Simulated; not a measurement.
# Relaxation around Cd on the B site in BAs

Cd on the B site in BAs, a crystal with space group F4̄3m: charge state +1, in a supercell of 54 atoms whose total spin moment was set to 2 μB. The atoms were relaxed with r²SCAN.

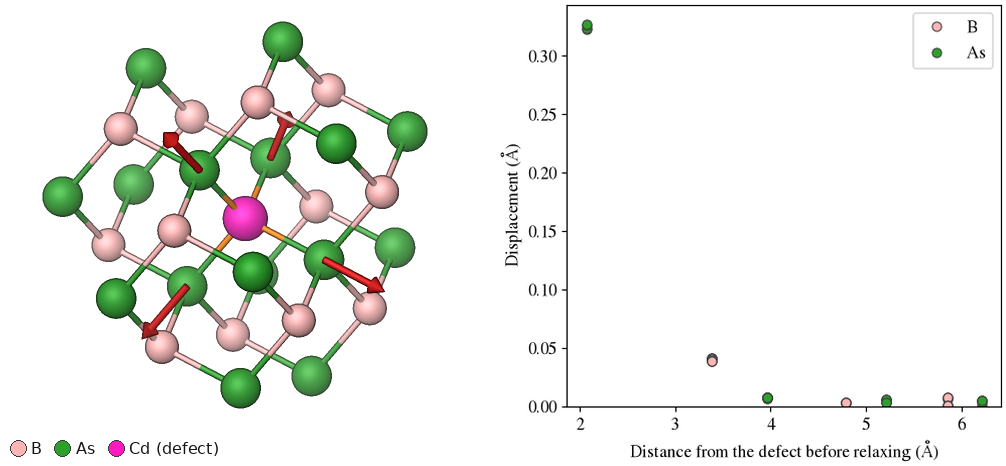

Left: the surroundings of the defect before relaxing, with arrows 5 times as long as the displacements. Right: how far each other atom moves.

The nearest neighbours of the Cd atom are four As. Their distance from it grows from 2.07 to 2.40 Å on average. The largest displacement of another atom is 0.33 Å; beyond 5.1 Å, half the shortest distance between a defect and its periodic image, no atom moves by more than 0.01 Å.

Cost of the run (relaxation of atoms, r2SCAN, spin-polarised, CdB26As27, 54 atoms, charge +1, k-mesh 2×2×2, cutoff 500 eV): 14 min of wall time on 4 threads of Arm Neoverse V1, shared host.
